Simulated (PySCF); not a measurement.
The calculation's input:

```
{"job": {"kind": "epr", "basis": "pcH-1"}, "charge": 0, "multiplicity": 2}
C     -1.703970    -1.100788    -0.101218
C     -0.667231    -0.187848    -0.027779
B     -1.018552     1.337459     0.033568
F     -2.285384     1.693692     0.036168
C      0.647851    -0.650003    -0.014456
C      1.854987     0.207198     0.059397
F      2.991735    -0.562083     0.099120
H     -2.726756    -0.772928    -0.112703
H     -1.520197    -2.160701    -0.149710
H     -0.238792     2.214916     0.077385
H      0.841533    -1.712410    -0.062543
H      1.868157     0.831767     0.963366
H      1.952232     0.862215    -0.818324
```

Command:

```sh
OMP_NUM_THREADS=1 python probes_run.py task.json out
```

Geometry: GFN2-xTB.

All numbers below come from PySCF 2.14.0, density-fitted response routines, UKS B3LYP, pcH-1 on B C F H, non-relativistic, mean-field spin-orbit, GIAO.

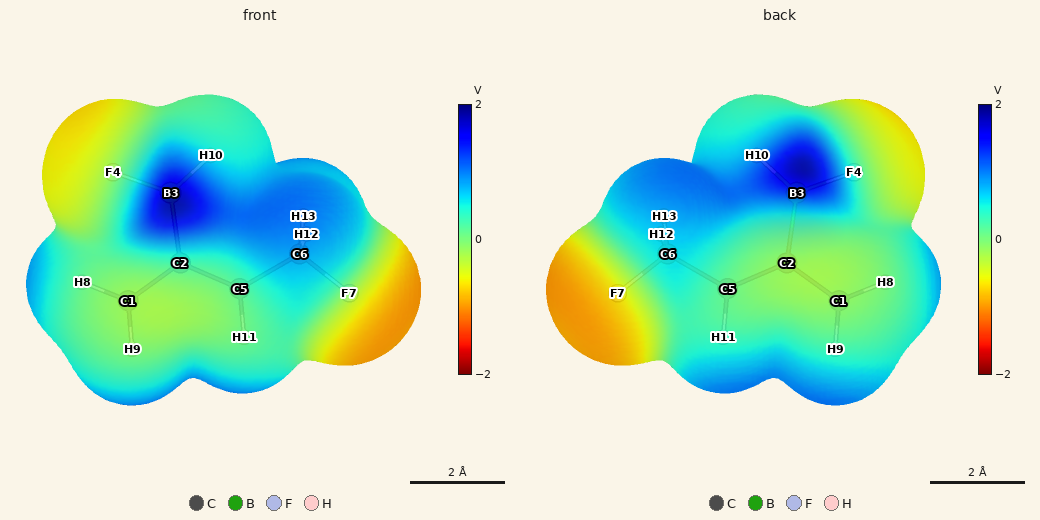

C₄H₆BF₂ (SMILES [CH2]/C(BF)=C/CF) (doublet). The electrostatic potential painted on the density surface at 0.002 e/bohr³, seen from the front and from behind; red is negative and blue positive.

Q: Which sites attract a positive test charge, and which a negative one?

A: A positive charge is drawn to the negative regions and a negative charge to the positive ones. The most negative region (about −1.0 V) lies over F7, the most positive (about +1.8 V) over B3.

Cost: the PySCF run behind this (13 atoms in its input) took 33 s of wall time on one thread of Arm Neoverse V2, with a peak memory of 0.9 GiB. The host was shared with other jobs, which can slow a run.
